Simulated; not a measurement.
# States across cyanogen, between Ni electrodes

The density of states of cyanogen, between Ni electrodes, layer by layer along the current (PBE). Dotted lines bound the molecule, the dashed one is the Fermi level; the scale's end colour stands for higher values too.

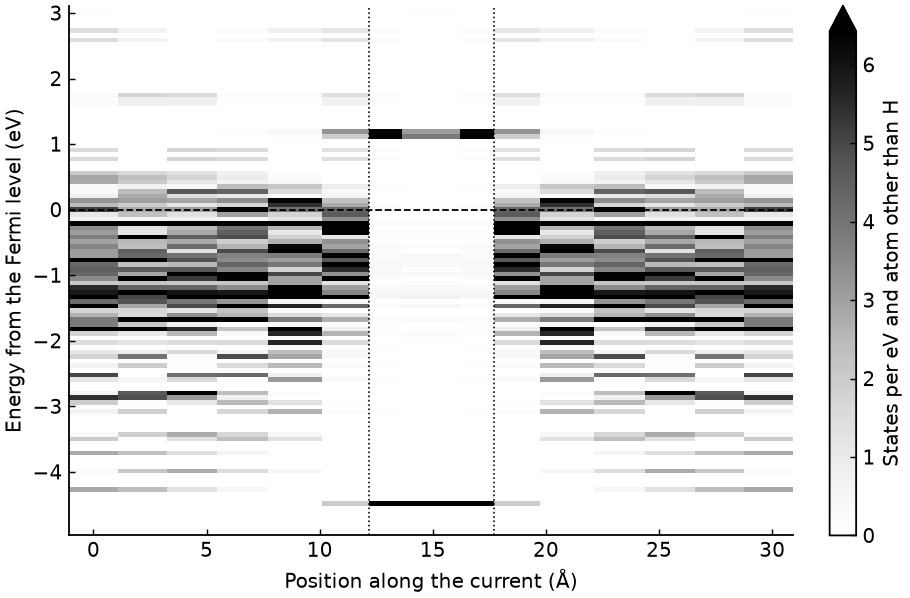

Within 0.15 eV of the Fermi level the electrodes' full layers have 1.8 to 3.8 states per eV and atom. In the molecule's layers it is about 0.081 (N) and about 0.040 (C), counted for each atom other than hydrogen. How many electrons get through, the map alone doesn't tell. Only some of the empty bands were computed, so the map stops below the last of them and may lack states near its top. Semilocal functionals put a molecule's levels too close to the Fermi level, which as a rule makes such junctions conduct too well.

The run (SCF, transmission and DOS, PBE, spin-polarised, Ni6CN, 16 atoms, k-mesh 1×1×3, cutoff 420 eV) took 2.4 min on 8 threads of Arm Neoverse V2, shared host.
